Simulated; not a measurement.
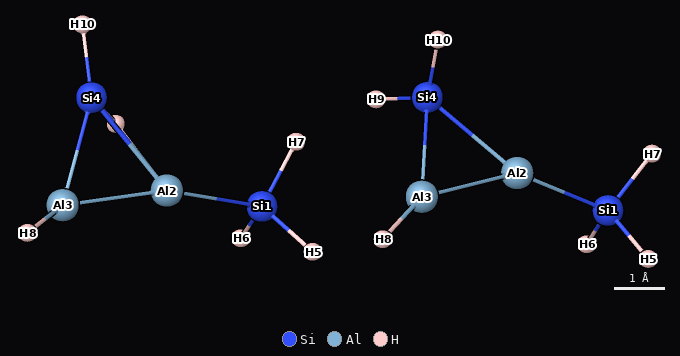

Two geometries of Al2Si2H6 (coarse preliminary run), drawn at one scale. One is the start of a relaxation, the other its converged end. The picture is a ball-and-stick view, seen at a tilt.

Theory: RKS PBE-D4/def2-SVP. (force threshold 0.03 eV/Å; at most 200 steps)

Which of the two is the end point?

The left one is the relaxed one. The start comes from a force field. The largest move after the best rigid fit is that of H9, 1.69 Å. Largest moves by element: H 1.69 Å, Si 0.50 Å, Al 0.47 Å. Some distances before and after: Al2–H9 3.310 → 1.901 Å, Si1–Al2 2.298 → 2.469 Å, Si4–H10 1.394 → 1.520 Å, Al2–Si4 2.383 → 2.472 Å. Bond angles that change, for instance: Al2–Si4–H9 113.5° → 50.3°, Al3–Si4–H10 114.8° → 157.8°, H9–Si4–H10 121.0° → 99.6°. Among other motions, torsion angles change about Si1–Al2 by about 30°. The energy falls by 101.9 kJ/mol in 15 geometry steps. Largest force component: 2.5 eV/Å at the start, 0.02 eV/Å at the end. The run took roughly 70 core-seconds on a shared host.
